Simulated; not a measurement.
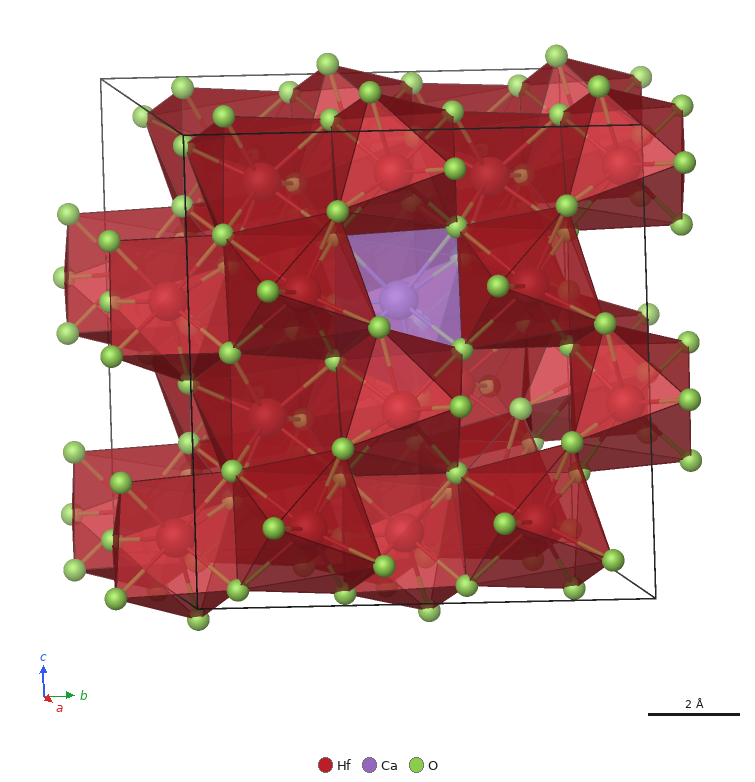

Fig. 1: The input geometry (polyhedral view of the cell of the calculation, seen slightly off an axis; polyhedra are completed across the faces of the cell). An atom can appear more than once, as a periodic image.

## Single-point calculation of Hf30CaO64 (charge +1) (part 1 of 3)

System: Hf30CaO64 (defect cell, 95 atoms in the cell, total charge +1).
Method: DFT, HSE06, PAW, plane waves (unnamed code).

## Input file
```yaml
crystal:
  lattice:
    - [10.192033, 0.000000, -0.028122]
    - [0.000000, 10.353053, 0.000000]
    - [-1.730651, 0.000000, 10.398275]
  atoms:
    - { symbol: Hf, position: [0.138810, 0.021235, 0.103616] }
    - { symbol: Hf, position: [0.138258, 0.021408, 0.605324] }
    - { symbol: Hf, position: [0.135578, 0.521488, 0.102365] }
    - { symbol: Hf, position: [0.140046, 0.522539, 0.604677] }
    - { symbol: Hf, position: [0.640994, 0.020393, 0.106724] }
    - { symbol: Hf, position: [0.642527, 0.018427, 0.606409] }
    - { symbol: Hf, position: [0.644543, 0.518740, 0.107092] }
    - { symbol: Hf, position: [0.360844, 0.270787, 0.145900] }
    - { symbol: Hf, position: [0.360558, 0.272985, 0.645344] }
    - { symbol: Hf, position: [0.362102, 0.768188, 0.146245] }
    - { symbol: Hf, position: [0.360118, 0.772992, 0.647776] }
    - { symbol: Hf, position: [0.859485, 0.270719, 0.145816] }
    - { symbol: Hf, position: [0.858918, 0.272640, 0.645362] }
    - { symbol: Hf, position: [0.855243, 0.771495, 0.150125] }
    - { symbol: Hf, position: [0.858126, 0.771265, 0.647637] }
    - { symbol: Hf, position: [0.348234, 0.475973, 0.390326] }
    - { symbol: Hf, position: [0.361613, 0.479819, 0.896426] }
    - { symbol: Hf, position: [0.360184, 0.985017, 0.401275] }
    - { symbol: Hf, position: [0.361008, 0.980262, 0.897921] }
    - { symbol: Hf, position: [0.858663, 0.482179, 0.391967] }
    - { symbol: Hf, position: [0.858643, 0.480284, 0.893250] }
    - { symbol: Hf, position: [0.855131, 0.972774, 0.395440] }
    - { symbol: Hf, position: [0.860584, 0.978543, 0.897920] }
    - { symbol: Hf, position: [0.133456, 0.226555, 0.354011] }
    - { symbol: Hf, position: [0.140075, 0.230207, 0.854016] }
    - { symbol: Hf, position: [0.139669, 0.729456, 0.354983] }
    - { symbol: Hf, position: [0.139681, 0.730846, 0.854601] }
    - { symbol: Hf, position: [0.642038, 0.227809, 0.355911] }
    - { symbol: Hf, position: [0.641130, 0.230838, 0.853355] }
    - { symbol: Hf, position: [0.638486, 0.729538, 0.853804] }
    - { symbol: Ca, position: [0.641245, 0.522404, 0.597520], spin: 0.077 }
    - { symbol: O, position: [0.032920, 0.165715, 0.170658] }
    - { symbol: O, position: [0.034623, 0.168512, 0.670923] }
    - { symbol: O, position: [0.033766, 0.669403, 0.169443] }
    - { symbol: O, position: [0.037852, 0.669858, 0.671507] }
    - { symbol: O, position: [0.532669, 0.166166, 0.171993] }
    - { symbol: O, position: [0.536326, 0.172110, 0.668281] }
    - { symbol: O, position: [0.521550, 0.644032, 0.181581], spin: 0.077 }
    - { symbol: O, position: [0.532521, 0.679857, 0.673216], spin: 0.077 }
    - { symbol: O, position: [0.466905, 0.413681, 0.077470] }
    - { symbol: O, position: [0.450271, 0.418131, 0.568106], spin: 0.077 }
    - { symbol: O, position: [0.468247, 0.912804, 0.083607] }
    - { symbol: O, position: [0.462596, 0.925130, 0.585865] }
    - { symbol: O, position: [0.964267, 0.416419, 0.077206] }
    - { symbol: O, position: [0.965838, 0.420835, 0.581338] }
    - { symbol: O, position: [0.968616, 0.914963, 0.078857] }
    - { symbol: O, position: [0.970429, 0.912793, 0.578873] }
    - { symbol: O, position: [0.466389, 0.336589, 0.328987] }
    - { symbol: O, position: [0.467063, 0.335967, 0.826863] }
    - { symbol: O, position: [0.436931, 0.817131, 0.337404], spin: 0.077 }
    - { symbol: O, position: [0.463001, 0.834074, 0.833788] }
    - { symbol: O, position: [0.964580, 0.333784, 0.326606] }
    - { symbol: O, position: [0.971034, 0.336998, 0.828310] }
    - { symbol: O, position: [0.969171, 0.833404, 0.329499] }
    - { symbol: O, position: [0.968639, 0.837417, 0.828963] }
    - { symbol: O, position: [0.031754, 0.081352, 0.421864] }
    - { symbol: O, position: [0.034718, 0.085270, 0.922574] }
    - { symbol: O, position: [0.040003, 0.580102, 0.419131] }
    - { symbol: O, position: [0.034887, 0.584155, 0.920407] }
    - { symbol: O, position: [0.536220, 0.077986, 0.419225] }
    - { symbol: O, position: [0.534104, 0.083407, 0.920678] }
    - { symbol: O, position: [0.524648, 0.583306, 0.376214], spin: 0.077 }
    - { symbol: O, position: [0.532206, 0.587902, 0.927811] }
    - { symbol: O, position: [0.220982, 0.376231, 0.238811] }
    - { symbol: O, position: [0.224766, 0.380443, 0.740538] }
    - { symbol: O, position: [0.228012, 0.877740, 0.241485] }
    - { symbol: O, position: [0.223015, 0.881559, 0.743098] }
    - { symbol: O, position: [0.720617, 0.375345, 0.238933] }
    - { symbol: O, position: [0.731308, 0.372676, 0.747345], spin: 0.077 }
    - { symbol: O, position: [0.732372, 0.888489, 0.236946], spin: 0.077 }
    - { symbol: O, position: [0.722797, 0.880728, 0.746095] }
    - { symbol: O, position: [0.276531, 0.129259, 0.011227] }
    - { symbol: O, position: [0.274869, 0.129976, 0.510461] }
    - { symbol: O, position: [0.275577, 0.628754, 0.009404] }
    - { symbol: O, position: [0.278667, 0.628943, 0.508952] }
    - { symbol: O, position: [0.776506, 0.128915, 0.010320] }
    - { symbol: O, position: [0.776205, 0.127211, 0.511185] }
    - { symbol: O, position: [0.774557, 0.628684, 0.008891] }
    - { symbol: O, position: [0.804582, 0.628617, 0.511228], spin: 0.077 }
    - { symbol: O, position: [0.274901, 0.121090, 0.261082] }
    - { symbol: O, position: [0.276572, 0.121776, 0.760996] }
    - { symbol: O, position: [0.268099, 0.618410, 0.256282] }
    - { symbol: O, position: [0.277261, 0.622557, 0.760330] }
    - { symbol: O, position: [0.776605, 0.124660, 0.261936] }
    - { symbol: O, position: [0.777720, 0.119600, 0.760551] }
    - { symbol: O, position: [0.788769, 0.612453, 0.248580], spin: 0.077 }
    - { symbol: O, position: [0.783600, 0.628718, 0.767009], spin: 0.077 }
    - { symbol: O, position: [0.213099, 0.369258, 0.488855] }
    - { symbol: O, position: [0.225184, 0.371482, 0.990382] }
    - { symbol: O, position: [0.222783, 0.872476, 0.491823] }
    - { symbol: O, position: [0.224457, 0.871616, 0.992717] }
    - { symbol: O, position: [0.732426, 0.364666, 0.484708], spin: 0.077 }
    - { symbol: O, position: [0.722831, 0.371529, 0.991553] }
    - { symbol: O, position: [0.731597, 0.876610, 0.503653], spin: 0.077 }
    - { symbol: O, position: [0.723858, 0.871456, 0.991415] }
  symmetry: { detect: false }
kpoints:
  mp_grid: { grid: [1, 1, 1], shift: [0.25, 0.25, 0.25] }
hamiltonian:
  xc: hse06
total_charge: 1
magnetization:
  spin_polarized: true
scf:
  occupations: { method: fermi_dirac, width: 0.01 }
output:
  forces: true
  eigenvalues: true
  populations: true
  charged_corrections: { epsilon: 18 }
  eigenstates: { kpoints: [[0.25, 0.25, 0.25]], e_range: [-6.0, 6.0], localisation: true }
```

Run as:
```bash
dft run in.yaml --threads 4 --pin off --max-ram 42750MiB --runs-dir r --events-out ev --progress --plain --backend cuda --devices 0, --max-vram 37GiB
```

## What the program printed
```
Pseudopotentials: kind: paw
Functional definition: HSE06
  parameter a = 0.25
  parameter omega = 0.11/bohr
  exchange = pbe_x - a*pbe_x_sr(omega) + a*exact_x_sr(omega)
  correlation = pbe_c
Crystal: 95 atoms, lattice volume = 1096.708 Å³
Basis set: ecut = 420 eV, 21483 PW (Γ), exchange–correlation on 144×144×144 points (8 copies of the dense FFT grid, shifted against one another)
Bands: 705, of which v1, the nominal top of the filled ones, is band 587 counted from 1 (586 counted from 0)
Symmetry: 1 space group operations
k-points: 1
Non-local potential: Hf, projectors of the file, l = 0: 3, l = 1: 2, l = 2: 2, l = 3: 3
Non-local potential: Ca, projectors of the file, l = 0: 3, l = 1: 2, l = 2: 2
Non-local potential: O, projectors of the file, l = 0: 2, l = 1: 2, l = 2: 1
PAW form: soft (Blöchl's): semilocal exchange-correlation on the pseudo side does not see the compensation charge
PAW frozen core: Hf, regenerated for the run's functional, and the local potential with it (the file was generated under x = pbe(κ = 0.804, μ = 0.2195149727645171), c = pbe(β = 0.06672455060314922))
PAW frozen core: Ca, regenerated for the run's functional, and the local potential with it (the file was generated under x = pbe(κ = 0.804, μ = 0.2195149727645171), c = pbe(β = 0.06672455060314922))
PAW frozen core: O, regenerated for the run's functional, and the local potential with it (the file was generated under x = pbe(κ = 0.804, μ = 0.2195149727645171), c = pbe(β = 0.06672455060314922))
PAW one-centre angular grid: Hf, 590 points (default); XC on 64 Gauss nodes
PAW one-centre angular grid: Ca, 110 points (default); XC on 64 Gauss nodes
PAW one-centre angular grid: O, 110 points (default); XC on 96 Gauss nodes
Initial density: superposition of atomic densities (chi_scale 0.1, normalization cell, long waves kept (reshape's long-wave potential 0.60 eV rms))
Starting moments: Σ|m| = 1.001 μB on 13 of 95 sites
Initial wavefunctions: pseudopotential atomic-orbital guess
Functional: x = pbe(κ = 0.804, μ = 0.2195149727645171), c = pbe(β = 0.06672455060314922), warm-up for x = pbe(κ = 0.804, μ = 0.2195149727645171) + 0.25 (exact − pbe) at short range (hse, ω = 0.20786987370883472 Å⁻¹), c = pbe(β = 0.06672455060314922); HSE06 as pw.x's `hse` composes it (authors' and Libxc's form: `xc: wpbeh`)
iter 1 solved again at ethr=2.48e-2 eV; its pass at ethr=1.00e-1 eV (dr2=2.90e2 eV) is discarded
SCF iter   1: F=—  HF=-509986.261078 eV  |F-HF|=—  |Δ(HF+E_count)|=         —  Δρ=6.13e-2 (↑6.00e-2 ↓6.13e-2)  dr2=2.91e2  dr2_m=2.81e-1  M=0.944 μB ∫|m|=1.108 μB  β_m=0.30  ethr=2.48e-2  ⟨swp⟩=2.0  Hψ=6566  notcnv=0
preconditioner: auto → none  [insulator: Δε(μ)=0.071 eV  Ē_g=18.890 eV  σ=0.010 eV  W_gap=0.94  n_scr=410 (ndim 8)  ℏωp=37.4 eV  f_vac=0.016  D(μ)=5.47/eV (n_scr^D=18)]
SCF iter   2: F=—  HF=-510000.363478 eV  |F-HF|=—  |Δ(HF+E_count)|=    1.41e1  Δρ=5.80e-2 (↑5.54e-2 ↓5.80e-2)  dr2=3.13e2  dr2_m=6.52e-2  M=0.076 μB ∫|m|=0.247 μB  β_m=0.30  ethr=2.48e-2  ⟨swp⟩=6.0  Hψ=3852  notcnv=0
preconditioner: auto → Kerker (q_TF=auto, 2.759 Å⁻¹)  [metal: Δε(μ)=0.003 eV  Ē_g=18.126 eV  σ=0.010 eV  W_gap=0.08  n_scr=410 (ndim 8)  ℏωp=37.4 eV  f_vac=0.035  D(μ)=49.83/eV (n_scr^D=444)]
spin=Collinear: Kerker preconditioning applied to the charge; magnetization (m = ρ↑ − ρ↓) channel mixes plain (no charge-response kernel on spin).
SCF iter   3: F=—  HF=-509954.948221 eV  |F-HF|=—  |Δ(HF+E_count)|=    4.54e1  Δρ=3.87e-2 (↑3.71e-2 ↓3.87e-2)  dr2=1.06e2  dr2_m=4.25e-2  M=0.431 μB ∫|m|=0.575 μB  β_m=0.30  ethr=2.48e-2  ⟨swp⟩=5.0  Hψ=3014  notcnv=0
SCF iter   4: F=—  HF=-509945.772773 eV  |F-HF|=—  |Δ(HF+E_count)|=    9.18e0  Δρ=3.68e-2 (↑3.33e-2 ↓3.68e-2)  dr2=8.36e1  dr2_m=1.45e-1  M=0.878 μB ∫|m|=0.976 μB  β_m=0.30  ethr=9.05e-3  ⟨swp⟩=7.0  Hψ=2986  notcnv=0  defer=8
SCF iter   5: F=—  HF=-509941.579804 eV  |F-HF|=—  |Δ(HF+E_count)|=    4.19e0  Δρ=2.71e-2 (↑2.69e-2 ↓2.71e-2)  dr2=3.51e1  dr2_m=1.02e-1  M=0.804 μB ∫|m|=0.906 μB  β_m=0.30  ethr=7.13e-3  ⟨swp⟩=6.0  Hψ=2994  notcnv=0
SCF iter   6: F=—  HF=-509937.986680 eV  |F-HF|=—  |Δ(HF+E_count)|=    3.59e0  Δρ=1.73e-2 (↑1.64e-2 ↓1.73e-2)  dr2=1.33e1  dr2_m=3.79e-2  M=0.812 μB ∫|m|=0.942 μB  β_m=0.30  ethr=3.00e-3  ⟨swp⟩=4.0  Hψ=3060  notcnv=0
SCF iter   7: F=—  HF=-509938.075383 eV  |F-HF|=—  |Δ(HF+E_count)|=   8.87e-2  Δρ=2.03e-2 (↑2.02e-2 ↓2.03e-2)  dr2=2.92e1  dr2_m=1.72e-1  M=0.997 μB ∫|m|=1.162 μB  β_m=0.30  ethr=1.14e-3  ⟨swp⟩=12.5  Hψ=3303  notcnv=0  defer=16
SCF iter   8: F=—  HF=-509939.485210 eV  |F-HF|=—  |Δ(HF+E_count)|=    1.41e0  Δρ=2.03e-2 (↑1.84e-2 ↓2.03e-2)  dr2=3.90e1  dr2_m=8.68e-2  M=1.357 μB ∫|m|=1.443 μB  β_m=0.30  ethr=1.14e-3  ⟨swp⟩=6.0  Hψ=3229  notcnv=0
SCF iter   9: F=—  HF=-509937.108828 eV  |F-HF|=—  |Δ(HF+E_count)|=    2.38e0  Δρ=1.30e-2 (↑9.30e-3 ↓1.30e-2)  dr2=7.40e0  dr2_m=2.30e-1  M=1.710 μB ∫|m|=1.838 μB  β_m=0.30  ethr=1.14e-3  ⟨swp⟩=7.0  Hψ=3037  notcnv=0
SCF iter  10: F=—  HF=-509937.383297 eV  |F-HF|=—  |Δ(HF+E_count)|=   2.74e-1  Δρ=1.45e-2 (↑1.39e-2 ↓1.45e-2)  dr2=1.74e1  dr2_m=2.84e-1  M=2.450 μB ∫|m|=2.523 μB  β_m=0.30  ethr=6.31e-4  ⟨swp⟩=4.0  Hψ=2857  notcnv=0
SCF iter  11: F=—  HF=-509938.934828 eV  |F-HF|=—  |Δ(HF+E_count)|=    1.55e0  Δρ=2.96e-2 (↑2.96e-2 ↓2.80e-2)  dr2=7.11e1  dr2_m=4.93e-2  M=1.000 μB ∫|m|=1.417 μB  β_m=0.30  ethr=6.31e-4  ⟨swp⟩=18.0  Hψ=3158  notcnv=0  defer=7
SCF iter  12: F=—  HF=-509937.123724 eV  |F-HF|=—  |Δ(HF+E_count)|=    1.81e0  Δρ=9.52e-3 (↑7.90e-3 ↓9.52e-3)  dr2=2.45e0  dr2_m=3.31e-1  M=2.561 μB ∫|m|=2.672 μB  β_m=0.30  ethr=6.31e-4  ⟨swp⟩=5.0  Hψ=2935  notcnv=0
SCF iter  13: F=—  HF=-509937.143216 eV  |F-HF|=—  |Δ(HF+E_count)|=   1.95e-2  Δρ=8.10e-3 (↑6.86e-3 ↓8.10e-3)  dr2=1.92e0  dr2_m=2.56e-1  M=2.828 μB ∫|m|=2.950 μB  β_m=0.30  ethr=2.09e-4  ⟨swp⟩=9.0  Hψ=2863  notcnv=0  defer=4
SCF iter  14: F=—  HF=-509937.142192 eV  |F-HF|=—  |Δ(HF+E_count)|=   1.02e-3  Δρ=6.08e-3 (↑5.84e-3 ↓6.08e-3)  dr2=1.27e0  dr2_m=1.92e-1  M=2.963 μB ∫|m|=3.166 μB  β_m=0.30  ethr=1.63e-4  ⟨swp⟩=6.5  Hψ=2869  notcnv=0  defer=2
SCF iter  15: F=—  HF=-509937.145562 eV  |F-HF|=—  |Δ(HF+E_count)|=   3.37e-3  Δρ=4.55e-3 (↑4.55e-3 ↓4.39e-3)  dr2=5.78e-1  dr2_m=1.27e-1  M=3.017 μB ∫|m|=3.248 μB  β_m=0.30  ethr=1.09e-4  ⟨swp⟩=7.0  Hψ=2884  notcnv=0  defer=1
Mixer restart at iter 15: flushing history
spin-set hold released at iteration 15 (site moments' squared step at or under half its running peak, from the soft ceiling on): the magnetisation degrees of freedom join the quasi-Newton model from the next iteration; the mixer history was flushed
SCF iter  16: F=—  HF=-509937.172336 eV  |F-HF|=—  |Δ(HF+E_count)|=   2.68e-2  Δρ=6.24e-3 (↑3.61e-3 ↓6.24e-3)  dr2=1.05e0  dr2_m=8.05e-2  M=3.005 μB ∫|m|=3.240 μB  β_m=0.29  ethr=4.92e-5  ⟨swp⟩=14.5  Hψ=3054  notcnv=1  defer=6
SCF iter  17: F=—  HF=-509937.188249 eV  |F-HF|=—  |Δ(HF+E_count)|=   1.59e-2  Δρ=6.54e-3 (↑6.54e-3 ↓2.67e-3)  dr2=1.09e0  dr2_m=1.30e-1  M=3.123 μB ∫|m|=3.530 μB  β_m=0.06  ethr=4.92e-5  ⟨swp⟩=6.5  Hψ=2884  notcnv=0  defer=2
SCF iter  18: F=—  HF=-509937.176833 eV  |F-HF|=—  |Δ(HF+E_count)|=   1.14e-2  Δρ=3.80e-3 (↑3.80e-3 ↓3.28e-3)  dr2=1.49e-1  dr2_m=1.11e-1  M=3.204 μB ∫|m|=3.579 μB  β_m=0.24  ethr=4.92e-5  ⟨swp⟩=4.5  Hψ=2836  notcnv=0
SCF iter  19: F=—  HF=-509937.214606 eV  |F-HF|=—  |Δ(HF+E_count)|=   3.78e-2  Δρ=3.95e-3 (↑3.95e-3 ↓3.89e-3)  dr2=9.23e-2  dr2_m=1.37e-1  M=3.600 μB ∫|m|=3.952 μB  β_m=0.51  ethr=1.27e-5  ⟨swp⟩=7.5  Hψ=2989  notcnv=0  defer=7
Initial density: handed on by an earlier stage of this run
Starting moments: Σ|m| = 1.001 μB on 13 of 95 sites; this step starts from the density that it was given
Initial wavefunctions: those handed on with the density
Functional: x = pbe(κ = 0.804, μ = 0.2195149727645171) + 0.25 (exact − pbe) at short range (hse, ω = 0.20786987370883472 Å⁻¹), c = pbe(β = 0.06672455060314922); HSE06 as pw.x's `hse` composes it (authors' and Libxc's form: `xc: wpbeh`)
Exchange kernel: α = 0.2500, screened, ω = 0.2079 Å⁻¹, Wigner–Seitz truncation, v(0) = 921.5191 eV·Å³, q-mesh 1×1×1, nearest image of the exchange supercell L = 10.19 Å, pair-density grid 50×50×50, without the augmentation charges, whose exchange is taken in its separable form (sized by the pseudopotential files, 72×72×72 at the most)
Frozen-core exchange: fock
preconditioner: auto → none  [insulator: Δε(μ)=0.261 eV  Ē_g=21.423 eV  σ=0.010 eV  W_gap=1.00  n_scr=410 (ndim 8)  ℏωp=37.4 eV  f_vac=0.088  D(μ)=0.00/eV (n_scr^D=0)]
hybrid outer 1: dexx = +6.759e-1 eV, tail = 1.09e0 eV
preconditioner: auto → none  [insulator: Δε(μ)=0.263 eV  Ē_g=21.159 eV  σ=0.010 eV  W_gap=1.00  n_scr=410 (ndim 8)  ℏωp=37.4 eV  f_vac=0.091  D(μ)=0.00/eV (n_scr^D=0)]
hybrid outer 2: dexx = +4.960e-2 eV, tail = 6.63e-2 eV, magnetization grown 1.0481 times (not accepted), Δε = 2.12e-1 eV (about 1.20e-1 eV left of the loop's levels), ΔF = 2.20e-1 eV/Å (tail 4.60e-1)
preconditioner: auto → none  [insulator: Δε(μ)=0.270 eV  Ē_g=21.146 eV  σ=0.010 eV  W_gap=1.00  n_scr=410 (ndim 8)  ℏωp=37.4 eV  f_vac=0.092  D(μ)=0.00/eV (n_scr^D=0)]
hybrid outer 3: dexx = +2.908e-2 eV, tail = 1.01e-1 eV, Δε = 1.21e-1 eV (about 3.70e-2 eV left of the loop's levels), ΔF = 1.57e-1 eV/Å (tail 5.12e-1)
preconditioner: auto → none  [insulator: Δε(μ)=0.273 eV  Ē_g=21.144 eV  σ=0.010 eV  W_gap=1.00  n_scr=410 (ndim 8)  ℏωp=37.4 eV  f_vac=0.092  D(μ)=0.00/eV (n_scr^D=0)]
Mixer restart at iter 9: flushing history
hybrid outer 4: dexx = +2.015e-1 eV, tail = 9.89e-3 eV, Δε = 4.92e-1 eV (about 5.76e-1 eV left of the loop's levels), ΔF = 7.89e-1 eV/Å (tail 4.36e0)
preconditioner: auto → none  [insulator: Δε(μ)=0.368 eV  Ē_g=21.141 eV  σ=0.010 eV  W_gap=1.00  n_scr=410 (ndim 8)  ℏωp=37.4 eV  f_vac=0.092  D(μ)=0.00/eV (n_scr^D=0)]
hybrid outer 5: dexx = +1.297e-2 eV, tail = 1.22e-4 eV, Δε = 1.19e-1 eV (about 5.58e-2 eV left of the loop's levels), ΔF = 1.96e-1 eV/Å (tail 1.40e-1)
preconditioner: auto → none  [insulator: Δε(μ)=0.402 eV  Ē_g=21.140 eV  σ=0.010 eV  W_gap=1.00  n_scr=410 (ndim 8)  ℏωp=37.4 eV  f_vac=0.092  D(μ)=0.00/eV (n_scr^D=0)]
SCF iter   8: F=—  HF=-509939.890371 eV  |F-HF|=—  |Δ(HF+E_count)|=   1.51e-9  Δρ=7.82e-7 (↑5.43e-7 ↓7.82e-7)  dr2=1.04e-8  dr2_m=2.59e-9  M=5.000 μB ∫|m|=7.892 μB  β_m=0.58  ethr=8.54e-12  ⟨swp⟩=5.0  Hψ=2839  notcnv=0  defer=25
SCF iter   9: F=—  HF=-509939.890371 eV  |F-HF|=—  |Δ(HF+E_count)|=   2.62e-9  Δρ=5.14e-7 (↑2.47e-7 ↓5.14e-7)  dr2=8.05e-9  dr2_m=7.06e-10  M=5.000 μB ∫|m|=7.892 μB  β_m=0.48  ethr=8.18e-12 (applied; sched 1.00e-12)  ⟨swp⟩=8.5  Hψ=2614  notcnv=0
SCF iter  10: F=—  HF=-509939.890371 eV  |F-HF|=—  |Δ(HF+E_count)|=  1.75e-10  Δρ=3.81e-7 (↑1.91e-7 ↓3.81e-7)  dr2=2.01e-9  dr2_m=5.69e-10  M=5.000 μB ∫|m|=7.892 μB  β_m=0.52  ethr=8.07e-12 (applied; sched 1.00e-12)  ⟨swp⟩=10.0  Hψ=2601  notcnv=0
SCF iter  11: F=—  HF=-509939.890371 eV  |F-HF|=—  |Δ(HF+E_count)|=  8.15e-10  Δρ=2.50e-7 (↑1.42e-7 ↓2.50e-7)  dr2=1.18e-9  dr2_m=2.27e-10  M=5.000 μB ∫|m|=7.892 μB  β_m=0.45  ethr=7.99e-12 (applied; sched 1.00e-12)  ⟨swp⟩=10.5  Hψ=2618  notcnv=0
SCF iter  12: F=—  HF=-509939.890371 eV  |F-HF|=—  |Δ(HF+E_count)|=  1.75e-10  Δρ=1.72e-7 (↑7.66e-8 ↓1.72e-7)  dr2=2.65e-10  dr2_m=1.16e-10  M=5.000 μB ∫|m|=7.892 μB  β_m=0.46  ethr=8.22e-12 (applied; sched 1.00e-12)  ⟨swp⟩=11.0  Hψ=2631  notcnv=0
SCF iter  13: F=—  HF=-509939.890371 eV  |F-HF|=—  |Δ(HF+E_count)|=  1.75e-10  Δρ=1.32e-7 (↑6.86e-8 ↓1.32e-7)  dr2=2.34e-10  dr2_m=6.72e-11  M=5.000 μB ∫|m|=7.892 μB  β_m=0.51  ethr=8.24e-12 (applied; sched 1.00e-12)  ⟨swp⟩=11.0  Hψ=2628  notcnv=0
```

The HSE06 single point behind this (95 atoms in its input) took 4.5 min on one NVIDIA H100 GPU, with 4 threads of AMD EPYC 7R13. The host was shared, so the time is rough. The unnamed code was a development build.
